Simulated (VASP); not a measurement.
**How uniaxial stress along [001] changes InAs (F-43m)**

Strain engineering needs slopes: what does uniaxial stress along [001] do to the lattice and the band edges of InAs?

Calculated with VASP 6.6.1; PBEsol; plane waves and PAW (In_d, As), in the first sound run; inputs show where later runs differ.

**1. Set-up**

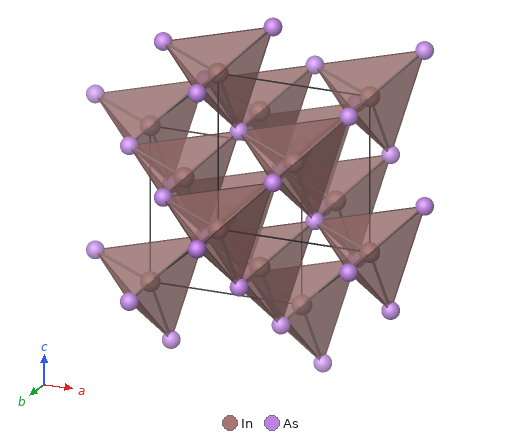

Start, viewed from a free direction; indium brown, arsenic purple. This picture shows the conventional cell, with its axes. Some periodic images of atoms are drawn too.

**2. Relax the crystal, PBEsol**

The series starts from the cell that this level prefers, so that zero strain is near zero stress.

This step took 2 runs in a row; the last is shown.

Level: PBEsol; plane waves and PAW (In_d, As).

INCAR

```
SYSTEM = InAs
PREC = Accurate
ENCUT = 450
EDIFF = 1E-07
NELM = 120
ISMEAR = 0
SIGMA = 0.02
LREAL = .FALSE.
ALGO = Normal
GGA = PS
NBANDS = 15
LASPH = .TRUE.
LORBIT = 11
LWAVE = .FALSE.
LCHARG = .FALSE.
KPAR = 8
IBRION = 2
NSW = 40
ISIF = 3
EDIFFG = -0.005
POTIM = 0.4
```

POSCAR

```
InAs
1.0
    0.0000000000      3.0456045427      3.0456045427
    3.0456045427      0.0000000000      3.0456045427
    3.0456045427      3.0456045427      0.0000000000
In As
1 1
Direct
    0.0000000000      0.0000000000      0.0000000000
    0.2500000000      0.2500000000      0.2500000000
```

KPOINTS

```
Automatic mesh
0
Gamma
9 9 9
0 0 0
```

The projector-augmented-wave data sets are In_d and As (PBE family, release 64).

Run with:

```sh
$ mpirun -np 8 vasp_std
```

What it wrote:

```text
[banner, memory and clock lines left out]
running    8 mpi-ranks, on    1 nodes
[...]
|                                                                             |
|           W    W    AA    RRRRR   N    N  II  N    N   GGGG   !!!           |
|           W    W   A  A   R    R  NN   N  II  NN   N  G    G  !!!           |
|           W    W  A    A  R    R  N N  N  II  N N  N  G       !!!           |
|           W WW W  AAAAAA  RRRRR   N  N N  II  N  N N  G  GGG   !            |
|           WW  WW  A    A  R   R   N   NN  II  N   NN  G    G                |
|           W    W  A    A  R    R  N    N  II  N    N   GGGG   !!!           |
|                                                                             |
|     For optimal performance we recommend to set                             |
|       NCORE = 2 up to number-of-cores-per-socket                            |
|     NCORE specifies how many cores store one orbital (NPAR=cpu/NCORE).      |
|     This setting can greatly improve the performance of VASP for DFT.       |
[...]
|     You enforced a specific xc type in the INCAR file but a different       |
|     [... a line on the potential file left out ...]
|     I HOPE YOU KNOW WHAT YOU ARE DOING!                                     |
|                                                                             |

 LDA part: xc-table for (Slater+PW92), standard interpolation
 POSCAR, INCAR and KPOINTS ok, starting setup
[...]
entering main loop
       N       E                     dE             d eps       ncg     rms          rms(c)
DAV:   1     0.105999339075E+03    0.10600E+03   -0.77527E+03  1050   0.116E+03
DAV:   2    -0.172912698439E+01   -0.10773E+03   -0.10374E+03  1127   0.283E+02
DAV:   3    -0.860209019895E+01   -0.68730E+01   -0.68405E+01  1372   0.745E+01
DAV:   4    -0.877300027289E+01   -0.17091E+00   -0.17088E+00  1349   0.133E+01
[...]
DAV:  12    -0.848898196078E+01    0.26641E-08   -0.57608E-06  1183   0.252E-02    0.840E-03
DAV:  13    -0.848898207482E+01   -0.11404E-06   -0.11745E-06  1407   0.598E-03    0.393E-03
DAV:  14    -0.848898201900E+01    0.55823E-07   -0.64296E-08   967   0.256E-03
   1 F= -.84889820E+01 E0= -.84889609E+01  d E =-.848898E+01
[...]
reached required accuracy - stopping structural energy minimisation
```

Wall time 3.8 s (8 MPI ranks of Intel Xeon 6975P-C (Granite Rapids), shared host); peak memory 1.4 GiB; 25 s of CPU time.

The logs omit lines about the potential files and the build; timing stands in the text.

OUTCAR, selected parts (step 2):

```text
  Total        0.0020639      0.0020639      0.0020639      0.0000000      0.0000000      0.0000000
  in kB        0.0585247      0.0585247      0.0585247      0.0000000      0.0000000      0.0000000
  external PRESSURE =       0.0585247 kB  Pullay stress =       0.0000000 kB

 POSITION                                       TOTAL-FORCE (eV/Angst)
 -----------------------------------------------------------------------------------
      0.00000      0.00000      0.00000         0.000000      0.000000     -0.000000
      1.52280      1.52280      1.52280        -0.000000     -0.000000      0.000000
 -----------------------------------------------------------------------------------
    total drift:                                0.000000      0.000000      0.000000

  FREE ENERGIE OF THE ION-ELECTRON SYSTEM (eV)
  ---------------------------------------------------
  free  energy   TOTEN  =        -8.4889820190 eV

  energy  without entropy=       -8.4889396974  energy(sigma->0) =       -8.48896086

 reached required accuracy - stopping structural energy minimisation

[... 3 further parts left out ...]
[key lines of the parts left out:]
E-fermi :   4.1613
```

This run gave:

* energy(sigma→0) of the program: -8.4890 eV
* stress, compression positive: xx, yy, zz 0.01, 0.01, 0.01 GPa
* volume: 56.500 Å³
* ionic steps: 1

**3. Strain across the axis, PBEsol**

One member in full: the axis is strained by 0.5 %, and the two directions across it are strained alike until their mean stress is under 0.012 GPa or five steps are spent.

This step took 2 runs, each at a new trial strain with the atoms of the one before; the last is shown.

Level: PBEsol; plane waves and PAW (In_d, As); cell typed or built by script.

INCAR, as its differences from that of step 2:

```diff
@@ -15,7 +15,7 @@
 LCHARG = .FALSE.
-KPAR = 8
-IBRION = 2
-NSW = 40
-ISIF = 3
-EDIFFG = -0.005
-POTIM = 0.4
+KPAR = 2
+IBRION = 1
+NSW = 25
+ISIF = 2
+EDIFFG = -0.004
+POTIM = 0.3
```

POSCAR

```
InAs
1.0
    0.0000000000      3.0401504450      3.0608325650
    3.0401504450      0.0000000000      3.0608325650
    3.0401504450      3.0401504450      0.0000000000
In As
1 1
Direct
    0.0000000000      0.0000000000      0.0000000000
    0.2500000000      0.2500000000      0.2500000000
```

KPOINTS is that of step 2.

Run with:

```sh
$ mpirun -np 2 vasp_std
```

What it wrote:

```text
[banner, memory and clock lines left out]
running    2 mpi-ranks, on    1 nodes
[...]
[... a notice as in an earlier step ...]

 LDA part: xc-table for (Slater+PW92), standard interpolation
 POSCAR, INCAR and KPOINTS ok, starting setup
[...]
entering main loop
       N       E                     dE             d eps       ncg     rms          rms(c)
DAV:   1     0.107340231531E+03    0.10734E+03   -0.78146E+03  2285   0.118E+03
DAV:   2    -0.163191958656E+01   -0.10897E+03   -0.10484E+03  2460   0.285E+02
DAV:   3    -0.859454545947E+01   -0.69626E+01   -0.69290E+01  2824   0.753E+01
DAV:   4    -0.877077546685E+01   -0.17623E+00   -0.17618E+00  2806   0.136E+01
[...]
DAV:  12    -0.848879708711E+01    0.13291E-06   -0.56223E-06  2592   0.248E-02    0.852E-03
DAV:  13    -0.848879718893E+01   -0.10181E-06   -0.12134E-06  3062   0.608E-03    0.397E-03
DAV:  14    -0.848879715066E+01    0.38268E-07   -0.59483E-08  2071   0.253E-03
   1 F= -.84887972E+01 E0= -.84887811E+01  d E =-.848880E+01
 BRION: g(F)=  0.418E-48 g(S)=  0.000E+00
 reached required accuracy - stopping structural energy minimisation
```

The job ended after 13 s (2 MPI ranks; peak memory 0.38 GiB).

From OUTCAR (step 3):

```text
  Total        0.0003983      0.0003983     -0.0780322      0.0000000      0.0000000      0.0000000
  in kB        0.0112801      0.0112801     -2.2096556      0.0000000      0.0000000      0.0000000
  external PRESSURE =      -0.7290318 kB  Pullay stress =       0.0000000 kB

 POSITION                                       TOTAL-FORCE (eV/Angst)
 -----------------------------------------------------------------------------------
      0.00000      0.00000      0.00000         0.000000      0.000000     -0.000000
      1.52008      1.52008      1.53042        -0.000000     -0.000000      0.000000
 -----------------------------------------------------------------------------------
    total drift:                                0.000000      0.000000      0.000000

  FREE ENERGIE OF THE ION-ELECTRON SYSTEM (eV)
  ---------------------------------------------------
  free  energy   TOTEN  =        -8.4887971507 eV

  energy  without entropy=       -8.4887650928  energy(sigma->0) =       -8.48878112

[... 1 part as in an earlier step ...]

[... 3 further parts left out ...]
[key lines of the parts left out:]
E-fermi :   4.1523
```

Numbers from this step:

| Quantity | Value |
| --- | --- |
| energy(sigma→0) of the program | -8.4888 eV |
| stress, compression positive | xx, yy, zz 0.00, 0.00, -0.22 GPa |
| ionic steps | 1 |

**4. Band edges, TB-mBJ with spin-orbit coupling**

Short lines in KPOINTS_OPT sample the zone centre along and across the axis, for masses, and the other valleys.

Level: TB-mBJ, spin-orbit coupling; plane waves and PAW (In_d, As); cell typed or built by script.

INCAR

```
SYSTEM = InAs
PREC = Accurate
ENCUT = 450
EDIFF = 1E-06
NELM = 150
ISMEAR = 0
SIGMA = 0.02
LREAL = .FALSE.
ALGO = Normal
METAGGA = MBJ
LASPH = .TRUE.
LNONCOLLINEAR = .TRUE.
MAGMOM = 0 0 0 0 0 0
NBANDS = 28
GGA_COMPAT = .FALSE.
LSORBIT = .TRUE.
LWAVE = .FALSE.
LCHARG = .FALSE.
KPAR = 2
```

POSCAR is that of step 3.

KPOINTS

```
Automatic mesh
0
Gamma
7 7 7
0 0 0
```

KPOINTS_OPT

```
Line mode
6
Line-mode
Reciprocal
  0.00000000   0.00000000   0.00000000
  0.02435733   0.02435733   0.00000000

  0.00000000   0.00000000   0.00000000
  0.00000000  -0.02419275  -0.02419275

  0.31000000   0.31000000   0.00000000
  0.50000000   0.50000000   0.00000000

  0.00000000   0.31000000   0.31000000
  0.00000000   0.50000000   0.50000000

  0.45000000   0.45000000   0.45000000
  0.50000000   0.50000000   0.50000000

  0.45000000   0.00000000   0.00000000
  0.50000000   0.00000000   0.00000000

  0.42500000   0.42500000   0.00000000
  0.42500000   0.44919275   0.02419275

  0.50000000   0.50000000   0.50000000
  0.48289314   0.51710686   0.50000000
```

Run with:

```sh
$ mpirun -np 2 vasp_ncl
```

What it wrote:

```text
[banner, memory and clock lines left out]
running    2 mpi-ranks, on    1 nodes
[...]
[... a notice as in an earlier step ...]

 LDA part: xc-table for (None), standard interpolation
 POSCAR, INCAR and KPOINTS ok, starting setup
[...]
entering main loop
       N       E                     dE             d eps       ncg     rms          rms(c)
DAV:   1     0.547459303300E+03    0.54746E+03   -0.72785E+03  3248   0.126E+03
DAV:   2     0.409778332601E+03   -0.13768E+03   -0.13239E+03  3276   0.330E+02
DAV:   3     0.395917165016E+03   -0.13861E+02   -0.13668E+02  4096   0.121E+02
DAV:   4     0.395374462945E+03   -0.54270E+00   -0.54152E+00  3984   0.249E+01
[...]
DAV:  39     0.397361973904E+03   -0.58649E-05   -0.14834E-10  1672   0.151E-04    0.245E-04
DAV:  40     0.397361969711E+03   -0.41927E-05   -0.88614E-11  1672   0.142E-04    0.115E-04
DAV:  41     0.397361968775E+03   -0.93569E-06   -0.59583E-11  1672   0.765E-05
   1 F= 0.39736197E+03 E0= 0.39736197E+03  d E =-.463014E-17  mag=    -0.0000     0.0000    -0.0000
 Start KPOINTS_OPT (optional k-point list driver)
k-point batch [1-48\48]
       N       E                     dE             ncg
DAV:   1     0.244038496874E+04   -0.14202E+05     2688
DAV:   2    -0.412219629101E+04   -0.65626E+04     2752
DAV:   3    -0.485491670705E+04   -0.73272E+03     3308
DAV:   4    -0.488524295834E+04   -0.30326E+02     3264
DAV:   5    -0.488775808858E+04   -0.25151E+01     5192
DAV:   6    -0.488777733588E+04   -0.19247E-01     3696
DAV:   7    -0.488777813505E+04   -0.79918E-03     4804
DAV:   8    -0.488777815931E+04   -0.24252E-04     4040
DAV:   9    -0.488777815997E+04   -0.66133E-06     2232
```

It took 3.6 min on 2 MPI ranks; peak memory 0.85 GiB; 7.1 min of CPU time.

Parts of OUTCAR (step 4):

```text
  LATTYP: Found a body centered tetragonal cell.
 ALAT       =     4.2994219910
 C/A-ratio  =     1.4238344463

 Subroutine GETGRP returns: Found  8 space group operations
 (whereof  8 operations were pure point group operations)

The static configuration has the point symmetry D_2d.

 Found     58 irreducible k-points:

   k-points           NKPTS =     58   k-points in BZ     NKDIM =     58   number of bands    NBANDS=     28

   dimension x,y,z NGX =    30 NGY =   30 NGZ =   30
   dimension x,y,z NGXF=    60 NGYF=   60 NGZF=   60

   ENCUT  =  450.0 eV  33.07 Ry    5.75 a.u.   7.46  7.46  7.44*2*pi/ulx,y,z

   NELECT =      18.0000    total number of electrons

 E-fermi :   4.5071

 k-point     1 :       0.0000    0.0000    0.0000
  band No.  band energies     occupation
    ...
     14       4.0729      1.00000
     15       4.3775      1.00000
     16       4.3775      1.00000
     17       4.3983      1.00000
     18       4.3983      1.00000
     19       4.8778      0.00000
     20       4.8778      0.00000
     21       8.3386      0.00000
     22       8.3386      0.00000
     23       8.7556      0.00000
    ...

 k-point     2 :       0.1429    0.0000    0.0000
  band No.  band energies     occupation
    ...
     14       2.4790      1.00000
     15       3.9660      1.00000
     16       3.9667      1.00000
     17       4.1750      1.00000
     18       4.1845      1.00000
     19       6.0124      0.00000
     20       6.0129      0.00000
     21       8.6944      0.00000
     22       8.7194      0.00000
     23       8.9659      0.00000
    ...

  Total      -63.3139005    -63.3139005    -63.4580477      0.0000000      0.0000000     -0.0000000
  in kB    -1792.8746701  -1792.8746701  -1796.9565207      0.0000000      0.0000000     -0.0000000
  external PRESSURE =   -1794.2352870 kB  Pullay stress =       0.0000000 kB

 POSITION                                       TOTAL-FORCE (eV/Angst)
 -----------------------------------------------------------------------------------
      0.00000      0.00000      0.00000         0.000000      0.000000     -0.000000
      1.52008      1.52008      1.53042         0.000000      0.000000      0.000000
 -----------------------------------------------------------------------------------
    total drift:                               -0.000000     -0.000000      0.000000

  FREE ENERGIE OF THE ION-ELECTRON SYSTEM (eV)
  ---------------------------------------------------
  free  energy   TOTEN  =       397.3619687751 eV

  energy  without entropy=      397.3619687751  energy(sigma->0) =      397.36196878

 Spin-Orbit-Coupling matrix elements
 Ion:    1  E_soc:     -0.0662772
 Ion:    2  E_soc:     -0.0234901

[... 1 part as in an earlier step ...]

[... 7 further parts left out ...]
```

**5. All members**

The other members went through these steps as far as the tables show, with the same cutoff and, step by step, the same mesh; 26 runs are not shown. The session took 1.1 core hours (wall time by ranks) on a shared machine.

```tsv
strain along the axis (%)	strain across the axis (%)	stress along the axis, tension positive (GPa)	energy above the unstrained row (meV/atom)
-2.000	0.747	-0.872	1.539
-1.500	0.568	-0.648	0.855
-1.000	0.381	-0.429	0.373
-0.500	0.194	-0.210	0.091
0	0.000	-0.006	0.000
0.500	-0.179	0.221	0.090
1.000	-0.356	0.465	0.388
1.500	-0.530	0.714	0.902
2.000	-0.701	0.968	1.632
```

Slopes at zero strain, from cubics through all rows: strain ratio -0.372, stress over strain 44 GPa.

Band edges at TB-mBJ with spin-orbit coupling, counted from the valence-band top at Γ, spin-orbit pairs averaged, with one row partly withheld:

```tsv
strain along the axis (%)	gap (eV)	conduction band at Γ (eV)	Δ or X valley along z (eV)	Δ or X valley along x (eV)	L valley along [111] (eV)	L valley along [-111] (eV)	second valence level below the top (eV)	third valence level below the top (eV)
-2.000	0.470	0.470	1.967	2.096	1.456	1.456	0.094	0.377
-1.500	?	?	2.006	2.102	1.471	1.471	0.070	0.358
-1.000	0.486	0.486	2.042	2.107	1.485	1.485	0.046	0.341
-0.500	0.492	0.492	2.078	2.110	1.496	1.496	0.022	0.327
0	0.498	0.498	2.113	2.113	1.506	1.506	0.000	0.314
0.500	0.479	0.479	2.126	2.094	1.491	1.491	0.021	0.325
1.000	0.460	0.460	2.139	2.075	1.475	1.475	0.040	0.339
1.500	0.440	0.440	2.152	2.057	1.458	1.458	0.058	0.354
2.000	0.419	0.419	2.165	2.038	1.440	1.440	0.073	0.372
```

Conduction masses, in electron masses:

```tsv
strain along the axis (%)	conduction mass at Γ, along the axis	conduction mass at Γ, across it	L [111] mass, longitudinal	L [111] mass, transverse along [1-10]
-2.000	0.040	0.046	2.058	0.132
-1.500	0.041	0.045	2.065	0.133
-1.000	0.041	0.044	2.104	0.135
-0.500	0.042	0.043	2.091	0.136
0	0.043	0.043	2.115	0.138
0.500	0.043	0.042	2.074	0.139
1.000	0.043	0.041	2.097	0.141
1.500	0.044	0.040	2.077	0.142
2.000	0.044	0.038	2.066	0.143
```

**6. A fit to the known rows**

The quantity to fit is the conduction level at Γ above the mean of the three top valence levels at TB-mBJ with spin-orbit coupling: 0.627, 0.615, 0.609, 0.603, 0.595, 0.586, 0.577, 0.568 eV in the rows shown.

Fitting a parabola to the 8 known rows (e: strain in %) gives E = − 0.001248 e² − 0.01463 e + 0.6021 in eV; the residuals are 4.8e-4 eV r.m.s.

For the withheld row, e = -1.5, the fit gives 0.6212 eV.

**7. Checking the prediction**

The calculation gives 0.6205 eV, so the prediction is 0.0007 eV too high, within twice the residual of the fit.

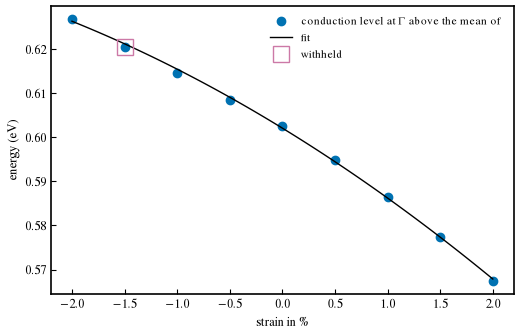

The rows, the fit and the withheld row.

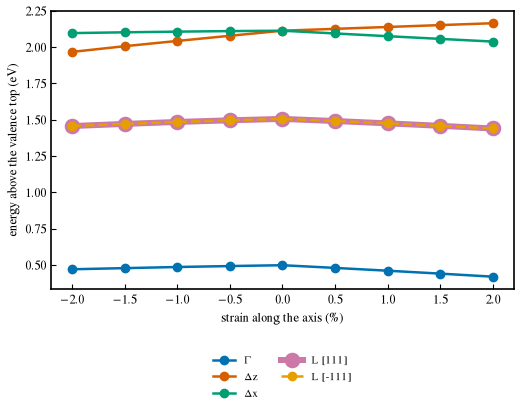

Conduction valleys at TB-mBJ with spin-orbit coupling.

**8. Summary of results**

```yaml
poisson_ratio: 0.372
young_s_modulus_along_the_axis: 44 GPa
gap_of_the_unstrained_cell_tb_mbj_with_spin_orbit_coupling: 0.50 eV
slope_at_zero_strain_of_the_conduction_level_at_gamma_above_the_mean_of_the_three_top_valence_levels_tb_mbj_with_spin_orbit_coupling: -15 meV per %
error_of_the_predicted_row: 0.7 meV
```

What this shows: As a check, the curvature of the energy gives 43 GPa for the same modulus (energy per volume = E/2 × strain²), 1 % from the slope of the stress. At TB-mBJ with spin-orbit coupling the lowest conduction valley is Γ throughout, and the gap runs between 0.42 and 0.50 eV. The gap at PBEsol is under 0.05 eV in some or all rows and is left out; the elastic columns come from such cells and can be uneven. Hole masses are left out throughout, since the top bands are degenerate or cross in many series; of conduction masses, those of the Γ, L and (for Si and Ge under (001) strain) Δ valleys are kept where they change by under an eighth between rows. TB-mBJ is a potential fitted for gaps; it has no energy functional, so its total energies and forces mean nothing, and its bands tend to come out too narrow. Δ or X levels are the lowest on their line, refined by a parabola unless they lie at X; the gap is read from all points sampled and can differ from the lowest valley by some meV, or by tens of meV where strain moves the valence top off Γ. Temperature, zero-point motion and excitons are left out.

[Lines on the potential files, build, host, timing and source positions are cut from VASP's logs without a mark.]

[Logs are printed without paths, hosts, clocks, repeated set-up lines and the standing remarks that a program may print on its own settings, such as how far it seeks lower states.]

[Hosts, paths, dates, database ids (printed as entryN), source tags and the programs' standing remarks are cut or masked in the printed files.]

[In band tables of VASP the shares of atoms and orbitals are scaled to a sum of 1 inside the atoms' spheres.]
